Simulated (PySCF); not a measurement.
**C$_{6}$H$_{8}$F$_{4}$O: density, localisation and related maps**

```xyz
19

F    -3.0069    0.9315   -0.1683
C    -2.2114   -0.1405   -0.1858
F    -2.8160   -1.0957    0.5244
F    -2.1756   -0.5723   -1.4584
C    -0.7952    0.1652    0.3287
F    -0.9488    0.5951    1.6334
C     0.0692   -1.0963    0.3095
C     1.5105   -0.7192    0.6505
C     1.9782    0.3931   -0.2869
O     1.1627    1.5401   -0.1608
C    -0.1669    1.2957   -0.5081
H     0.0167   -1.5366   -0.6886
H    -0.3286   -1.8132    1.0303
H     1.5539   -0.3560    1.6783
H     2.1584   -1.5897    0.5561
H     1.9662    0.0387   -1.3294
H     2.9854    0.7249   -0.0317
H    -0.7088    2.2274   -0.3293
H    -0.2530    1.0173   -1.5713
```

Geometry: GFN2-xTB.

Level of theory: PBE0/pcSseg-1, SCF density, gas phase, non-relativistic in PySCF 2.14.0.

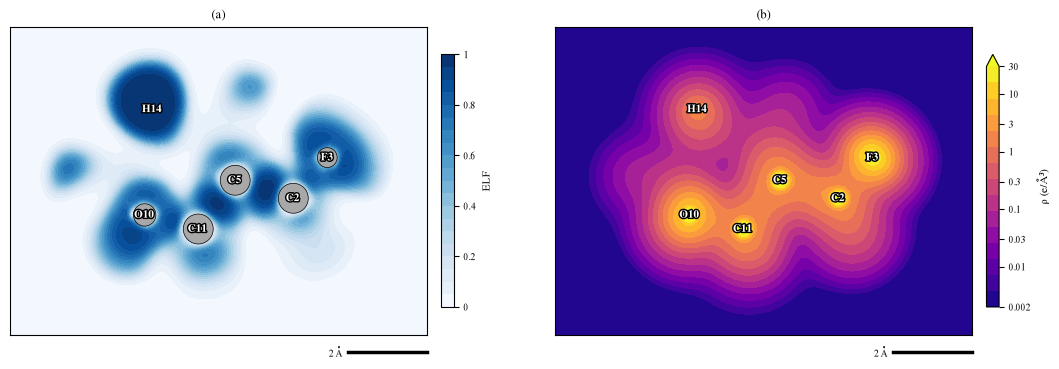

Figure 1. (a) ELF; (b) electron density on the plane of atoms C5, C11 and O10. Grey discs cover the atomic cores in the ELF map.

What does the map show?

- The plane passes through C, F, O and H nuclei.
- C–F (1.34 Å): ρ is about 2.4 e/Å³ halfway; the ELF peaks at about 0.85 between the atoms; a shared but strongly polarised pair.
- C–O (1.40 Å): ρ is about 2.1 e/Å³ halfway, with its minimum of 1.9 e/Å³ about 0.5 Å from C; the ELF peaks at about 0.90 between the atoms; a shared but strongly polarised pair.
- C–C (1.54 Å): the density is about 1.8 e/Å³ at the midpoint; the ELF peaks at about 1 between the atoms: localised, covalent bonding.
- The ELF also peaks beside O10 and F3, away from the bonds: lone-pair regions.

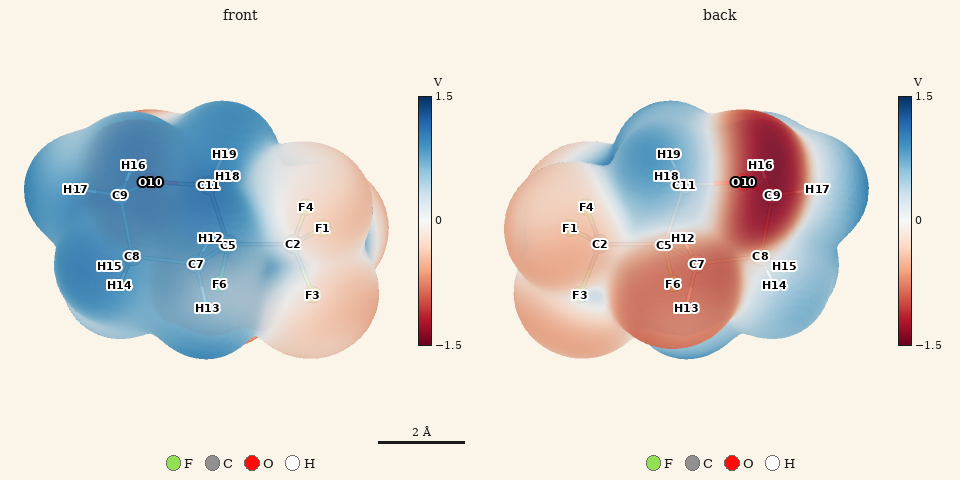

Figure 2. The molecular electrostatic potential painted on the density surface at 0.002 e/bohr³, seen from the front and from behind; red is negative and blue positive.

Which sites attract a positive test charge, and which a negative one?

A positive charge is drawn to the negative regions and a negative charge to the positive ones. The most negative region (about −1.3 V) lies over O10, the most positive (about +1.1 V) over H12, H15 and H19. O10 is a likely acceptor of a hydrogen bond.

Run time: the PBE0/pcSseg-1 NMR shielding run behind this (19 atoms in its input) took 93 s of wall time on one thread of Arm Neoverse N1, with a peak memory of 1.1 GiB. The host was shared with other jobs, which can slow a run.
